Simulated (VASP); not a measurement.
**Run report: MgO, single-point calculation**

The run: single-point calculation of MgO (Fm-3m, 2 atoms in the cell). Method and program: Kohn-Sham DFT of a periodic cell, LDA, VASP PAW LDA potentials, recommended, no spin polarisation (VASP 6.6.1).

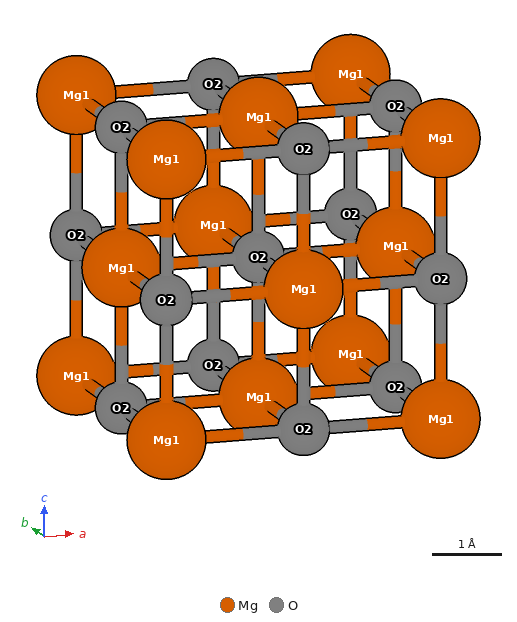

*The structure (ball-and-stick view of the cell 4 times as large as that of the calculation, set on its symmetry axes, seen slightly off an axis; atoms are numbered from 1 in the order of the input).*

Near neighbours in the crystal (not all of them lie inside the picture): Mg has 6 O at 2.11 Å; O has 6 Mg at 2.11 Å.

Key numbers:

```json
{"quantity": "outcome", "value": "converged"}
{"quantity": "space group (tolerance 0.01 Å)", "value": "Fm-3m (225)"}
{"quantity": "electrons treated", "value": "8"}
{"quantity": "free energy", "value": "−13.4255 eV"}
{"quantity": "Fermi energy", "value": "3.907 eV"}
{"quantity": "gap on the k-point mesh", "value": "4.66 eV"}
{"quantity": "pressure", "value": "−7.61 GPa"}
{"quantity": "largest force (length of the vector)", "value": "under 0.001 eV/Å"}
{"quantity": "hardware", "value": "1 thread of AMD EPYC (Zen 5), 192 GiB of memory available, shared host"}
{"quantity": "wall time", "value": "8.1 s"}
{"quantity": "peak memory", "value": "0.11 GiB"}
```

Remarks:

The cell is under a tension of 7.6 GPa at this level, so it is not at its equilibrium volume.

INCAR:
```
SYSTEM = MgO
PREC = Accurate
ENCUT = 520
EDIFF = 1E-7
ISMEAR = -1
SIGMA = 0.05
LREAL = .FALSE.
LASPH = .TRUE.
NELM = 100
ALGO = Normal
ISIF = 2
LWAVE = .FALSE.
LCHARG = .TRUE.
GGA = CA
LELF = .TRUE.
LVHAR = .TRUE.
NBANDS = 11
```

KPOINTS:
```
Automatic mesh
0
G
  12 12 12
  0 0 0
```

POSCAR:
```
MgO
1.0
    0.0000000000      2.1055000000      2.1055000000
    2.1055000000      0.0000000000      2.1055000000
    2.1055000000      2.1055000000      0.0000000000
Mg O
1 1
Direct
    0.0000000000      0.0000000000      0.0000000000
    0.5000000000      0.5000000000      0.5000000000
```

Command:
```bash
cat potpaw_LDA.64/Mg/POTCAR potpaw_LDA.64/O/POTCAR > POTCAR
mpirun -np 1 vasp_std > vasp.out
```

OSZICAR:
```
N       E                     dE             d eps       ncg     rms          rms(c)
DAV:   1     0.986074479492E+01    0.98607E+01   -0.46105E+03  1824   0.639E+02
DAV:   2    -0.144988971224E+02   -0.24360E+02   -0.23828E+02  1797   0.131E+02
DAV:   3    -0.149950288614E+02   -0.49613E+00   -0.49580E+00  1915   0.159E+01
DAV:   4    -0.149961677744E+02   -0.11389E-02   -0.11389E-02  1695   0.862E-01
DAV:   5    -0.149961711868E+02   -0.34124E-05   -0.34123E-05  1875   0.442E-02    0.704E+00
DAV:   6    -0.134895528300E+02    0.15066E+01   -0.87799E+00  1641   0.160E+01    0.225E+00
DAV:   7    -0.134500881937E+02    0.39465E-01   -0.66979E-02  1755   0.224E+00    0.129E+00
DAV:   8    -0.134260183479E+02    0.24070E-01   -0.32184E-02  1665   0.181E+00    0.234E-01
DAV:   9    -0.134256500149E+02    0.36833E-03   -0.41735E-04  1818   0.152E-01    0.138E-01
DAV:  10    -0.134254998015E+02    0.15021E-03   -0.37534E-04  1713   0.162E-01    0.581E-03
DAV:  11    -0.134254992998E+02    0.50169E-06   -0.41492E-06  1794   0.114E-02    0.247E-03
DAV:  12    -0.134254993162E+02   -0.16403E-07   -0.50719E-08  1271   0.182E-03
   1 F= -.13425499E+02 E0= -.13425499E+02  d E =-.253911E-10
```

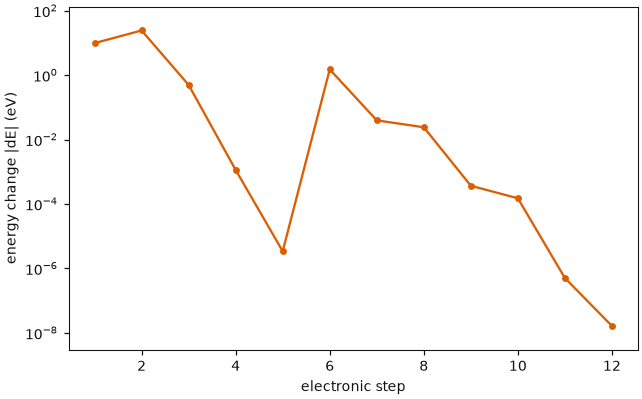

*Convergence of the self-consistent field: energy change |dE| against the electronic step.*

It takes 12 electronic steps. The density is held fixed in the first few steps, and dE rises again when its update begins.

Parts of OUTCAR:
```
SYSTEM = MgO
   PREC = Accurate
   ENCUT = 520
   EDIFF = 1E-7
   ISMEAR = -1
   LREAL = .FALSE.
   LASPH = .TRUE.
   NELM = 100
   ISIF = 2
   GGA = CA

 ion  position               nearest neighbor table
   1  0.000  0.000  0.000-   2 2.11   2 2.11   2 2.11   2 2.11   2 2.11   2 2.11
   2  0.500  0.500  0.500-   1 2.11   1 2.11   1 2.11   1 2.11   1 2.11   1 2.11

  LATTYP: Found a face centered cubic cell.
 ALAT       =     4.2110000000

  Lattice vectors:

 A1 = (   0.0000000000,   2.1055000000,   2.1055000000)
 A2 = (   2.1055000000,   0.0000000000,   2.1055000000)
 A3 = (   2.1055000000,   2.1055000000,   0.0000000000)

Analysis of symmetry for initial positions (statically):
=====================================================================
 Subroutine PRICEL returns:
 Original cell was already a primitive cell.

 Routine SETGRP: Setting up the symmetry group for a
 face centered cubic supercell.

 Subroutine GETGRP returns: Found 48 space group operations
 (whereof 48 operations were pure point group operations)
 out of a pool of 48 trial point group operations.

The static configuration has the point symmetry O_h .

Analysis of symmetry for dynamics (positions and initial velocities):
=====================================================================
 Subroutine PRICEL returns:
 Original cell was already a primitive cell.

 Routine SETGRP: Setting up the symmetry group for a
 face centered cubic supercell.

 Subroutine GETGRP returns: Found 48 space group operations
 (whereof 48 operations were pure point group operations)
 out of a pool of 48 trial point group operations.

The dynamic configuration has the point symmetry O_h .

 Subroutine INISYM returns: Found 48 space group operations
 (whereof 48 operations are pure point group operations),
 and found     1 'primitive' translations

----------------------------------------------------------------------------------------

                                     Primitive cell

  volume of cell :      18.6679

  direct lattice vectors                    reciprocal lattice vectors
     0.000000000  2.105500000  2.105500000    -0.237473284  0.237473284  0.237473284
     2.105500000  0.000000000  2.105500000     0.237473284 -0.237473284  0.237473284
     2.105500000  2.105500000  0.000000000     0.237473284  0.237473284 -0.237473284

  length of vectors
     2.977626656  2.977626656  2.977626656     0.411315794  0.411315794  0.411315794

  position of ions in fractional coordinates (direct lattice)
     0.000000000  0.000000000  0.000000000
     0.500000000  0.500000000  0.500000000

  ion indices of the primitive-cell ions
   primitive index   ion index
                 1           1
                 2           2

----------------------------------------------------------------------------------------

 KPOINTS: Automatic mesh

Automatic generation of k-mesh.
 Grid dimensions read from file:
 generate k-points for:   12   12   12

 Generating k-lattice:

  Cartesian coordinates                     Fractional coordinates (reciprocal lattice)
    -0.019789440  0.019789440  0.019789440     0.083333333  0.000000000  0.000000000
     0.019789440 -0.019789440  0.019789440     0.000000000  0.083333333  0.000000000
     0.019789440  0.019789440 -0.019789440     0.000000000  0.000000000  0.083333333

  Length of vectors
     0.034276316  0.034276316  0.034276316

  Shift w.r.t. Gamma in fractional coordinates (k-lattice)
     0.000000000  0.000000000  0.000000000

 Subroutine IBZKPT returns following result:
 ===========================================

 Found     72 irreducible k-points:

 Following reciprocal coordinates:
            Coordinates               Weight
  0.000000  0.000000  0.000000      1.000000
  0.083333  0.000000  0.000000      8.000000
  0.166667  0.000000  0.000000      8.000000
  0.250000  0.000000  0.000000      8.000000
  0.333333  0.000000  0.000000      8.000000
  0.416667  0.000000  0.000000      8.000000
  0.500000  0.000000  0.000000      4.000000
  0.083333  0.083333  0.000000      6.000000
  0.166667  0.083333  0.000000     24.000000
  0.250000  0.083333  0.000000     24.000000
  0.333333  0.083333  0.000000     24.000000
  0.416667  0.083333  0.000000     24.000000
  0.500000  0.083333  0.000000     24.000000
 -0.416667  0.083333  0.000000     24.000000
 -0.333333  0.083333  0.000000     24.000000
 -0.250000  0.083333  0.000000     24.000000
 -0.166667  0.083333  0.000000     24.000000
 -0.083333  0.083333  0.000000     12.000000
  0.166667  0.166667  0.000000      6.000000
  0.250000  0.166667  0.000000     24.000000
  0.333333  0.166667  0.000000     24.000000
  0.416667  0.166667  0.000000     24.000000
  0.500000  0.166667  0.000000     24.000000
 -0.416667  0.166667  0.000000     24.000000
 [... further k-points ...]
   k-points           NKPTS =     72   k-points in BZ     NKDIM =     72   number of bands    NBANDS=     11
   number of dos      NEDOS =    301   number of ions     NIONS =      2
   total plane-waves  NPLWV =  13824
   dimension x,y,z NGX =    24 NGY =   24 NGZ =   24
   dimension x,y,z NGXF=    48 NGYF=   48 NGZF=   48
   ions per type =               1   1
   NGX,Y,Z   is equivalent  to a cutoff of  13.40, 13.40, 13.40 a.u.
   NGXF,Y,Z  is equivalent  to a cutoff of  26.80, 26.80, 26.80 a.u.
 SYSTEM =  MgO
   PREC   = accura    normal or accurate (medium, high low for compatibility)
   ISTART =      0    job   : 0-new  1-cont  2-samecut
   ICHARG =      2    charge: 1-file 2-atom 10-const
   ISPIN  =      1    spin polarized calculation?
   LNONCOLLINEAR =      F non collinear calculations
   LSORBIT =      F    spin-orbit coupling
   LASPH  =      T    aspherical Exc in radial PAW
   ENCUT  =  520.0 eV  38.22 Ry    6.18 a.u.   5.54  5.54  5.54*2*pi/ulx,y,z
   NELM   =    100;   NELMIN=  2; NELMDL= -5     # of ELM steps
   EDIFF  = 0.1E-06   stopping-criterion for ELM
   LREAL  =      F    real-space projection
   EDIFFG = 0.1E-05   stopping-criterion for IOM
   NSW    =      0    number of steps for IOM
   IBRION =     -1    ionic relax: 0-MD 1-quasi-New 2-CG
   NFREE  =      0    steps in history (QN), initial steepest desc. (CG)
   ISIF   =      2    stress and relaxation
   ISYM   =      2    0-nonsym 1-usesym 2-fastsym
   POTIM  = 0.5000    time-step for ionic-motion
   TEBEG  =    0.0;   TEEND  =   0.0 temperature during run
   PSTRESS=    0.0 pullay stress
   NELECT =       8.0000    total number of electrons
   NUPDOWN=      -1.0000    fix difference up-down
   EMIN   =  10.00;   EMAX   =-10.00  energy-range for DOS
   EFERMI =   0.00;   METHOD = LEGACY
   ISMEAR =    -1;   SIGMA  =   0.05  broadening in eV -4-tet -1-fermi 0-gaus
   EFERMI_NEDOS =   21; number of points for ismear=-14 and -15
   IALGO  =     38    algorithm
   IMIX   =      4    mixing-type and parameters
     AMIX     =   0.40;   BMIX     =  1.00
     AMIX_MAG =   1.60;   BMIX_MAG =  1.00
  volume/ion in A,a.u.               =       9.33        62.99
  Fermi-wavevector in a.u.,A,eV,Ry     =   1.234259  2.332411 20.727046  1.523395
  Thomas-Fermi vector in A             =   2.368956
   LORBIT       =      0    0 simple, 1 ext, 2 COOP (PROOUT), +10 PAW based schemes
   GGA     = CA    functional components
   LHFCALC =     F    Hartree Fock is set to
   AEXX    =    0.0000 exact exchange contribution
   IVDW    =     0    specifies the selected vdW correction
   LEPSILON=     F    determine dielectric tensor
   LRPA    =     F    only Hartree local field effects (RPA)
 non-spin polarized calculation
  energy-cutoff  :      520.00
  volume of cell :       18.67
 maximum number of plane-waves:       531
 NGX is ok and might be reduce to    24
   NGX = 11   NGY = 11   NGZ = 11

 number of electron       8.0000005 magnetization

 Free energy of the ion-electron system (eV)
  ---------------------------------------------------
  ext. energy  EPLUGINS =         0.00000000
  ---------------------------------------------------
  free energy    TOTEN  =       -13.42549932 eV

  energy without entropy =      -13.42549932  energy(sigma->0) =      -13.42549932

 E-fermi :   3.9070     XC(G=0): -11.5955     alpha+bet :-13.1676

 val. band max:        2.8863053158   @ k =   0.0000   0.0000   0.0000
 cond. band min:       7.5501102620   @ k =   0.0000   0.0000   0.0000
 fundamental gap:      4.6638049462
 Fermi energy:         3.9069989499

 k-point     1 :       0.0000    0.0000    0.0000
  band No.  band energies     occupation
      1     -14.1200      2.00000
      2       2.8863      2.00000
      3       2.8863      2.00000
      4       2.8863      2.00000
      5       7.5501      0.00000
      6      18.4157      0.00000
      7      18.4157      0.00000
      8      18.4157      0.00000
      9      22.4423      0.00000
     10      24.0863      0.00000
     11      24.0863      0.00000

 k-point     2 :       0.0833    0.0000    0.0000
  band No.  band energies     occupation
      1     -14.0430      2.00000
      2       2.4093      2.00000
      3       2.8377      2.00000
      4       2.8377      2.00000
      5       8.0031      0.00000
      6      17.4764      0.00000
      7      18.5858      0.00000
      8      18.5858      0.00000
      9      23.5047      0.00000
     10      23.5047      0.00000
     11      23.6900      0.00000

 k-point     3 :       0.1667    0.0000    0.0000
  band No.  band energies     occupation
      1     -13.8243      2.00000
      2       1.3575      2.00000
      3       2.7082      2.00000
      4       2.7082      2.00000
      5       8.9572      0.00000
      6      16.1220      0.00000
      7      18.9846      0.00000
      8      18.9846      0.00000
      9      22.7696      0.00000
     10      22.7696      0.00000
     11      24.8798      0.00000

 k-point     4 :       0.2500    0.0000    0.0000
  band No.  band energies     occupation
      1     -13.5046      2.00000
      2       0.1893      2.00000
      3       2.5383      2.00000
      4       2.5383      2.00000
      5       9.8713      0.00000
      6      15.2433      0.00000
      7      19.2544      0.00000
      8      19.2544      0.00000
      9      22.7002      0.00000
     10      22.7002      0.00000
     11      24.5414      0.00000

 k-point     5 :       0.3333    0.0000    0.0000
  band No.  band energies     occupation
      1     -13.1544      2.00000
      2      -0.8430      2.00000
      3       2.3757      2.00000
      4       2.3757      2.00000
      5      10.4207      0.00000
      6      15.0041      0.00000
      7      19.1656      0.00000
      8      19.1656      0.00000
      9      23.4716      0.00000
     10      23.4716      0.00000
     11      23.9867      0.00000

 [... the levels of 18 k-points are left out ...]

 k-point    24 :      -0.4167    0.1667    0.0000
  band No.  band energies     occupation
      1     -12.6753      2.00000
      2      -1.4071      2.00000
      3       1.2753      2.00000
      4       2.0887      2.00000
      5      11.7760      0.00000
      6      15.0478      0.00000
      7      16.7874      0.00000
      8      19.5165      0.00000
      9      23.2712      0.00000
     10      24.9356      0.00000
     11      26.7224      0.00000

 [... further k-points ...]

------------------------ aborting loop because EDIFF is reached ----------------------------------------

  FORCE on cell =-STRESS in cart. coord.  units (eV):
  Direction    XX          YY          ZZ          XY          YZ          ZX
  --------------------------------------------------------------------------------------
  -------------------------------------------------------------------------------------
  Total       -0.8867388     -0.8867388     -0.8867388     -0.0000000     -0.0000000     -0.0000000
  in kB      -76.1045405    -76.1045405    -76.1045405     -0.0000000     -0.0000000     -0.0000000
  external PRESSURE =     -76.1045405 kB  Pullay stress =       0.0000000 kB

 VOLUME and BASIS-vectors are now :
 -----------------------------------------------------------------------------
  energy-cutoff  :      520.00
  volume of cell :       18.67
      direct lattice vectors                 reciprocal lattice vectors
     0.000000000  2.105500000  2.105500000    -0.237473284  0.237473284  0.237473284
     2.105500000  0.000000000  2.105500000     0.237473284 -0.237473284  0.237473284
     2.105500000  2.105500000  0.000000000     0.237473284  0.237473284 -0.237473284

 POSITION                                       TOTAL-FORCE (eV/Angst)
 -----------------------------------------------------------------------------------
      0.00000      0.00000      0.00000         0.000000     -0.000000      0.000000
      2.10550      2.10550      2.10550        -0.000000      0.000000      0.000000
 -----------------------------------------------------------------------------------
    total drift:                               -0.000000     -0.000000      0.000000

  FREE ENERGIE OF THE ION-ELECTRON SYSTEM (eV)
  ---------------------------------------------------
  free  energy   TOTEN  =       -13.4254993162 eV

  energy  without entropy=      -13.4254993162  energy(sigma->0) =      -13.42549932
```

CONTCAR:
```
MgO
   1.00000000000000
     0.0000000000000000    2.1055000000000001    2.1055000000000001
     2.1055000000000001    0.0000000000000000    2.1055000000000001
     2.1055000000000001    2.1055000000000001    0.0000000000000000
  Mg              O
     1     1
Direct
     0.0000000000000000    0.0000000000000000    0.0000000000000000
     0.5000000000000000    0.5000000000000000    0.5000000000000000

  0.00000000E+00  0.00000000E+00  0.00000000E+00
  0.00000000E+00  0.00000000E+00  0.00000000E+00
```
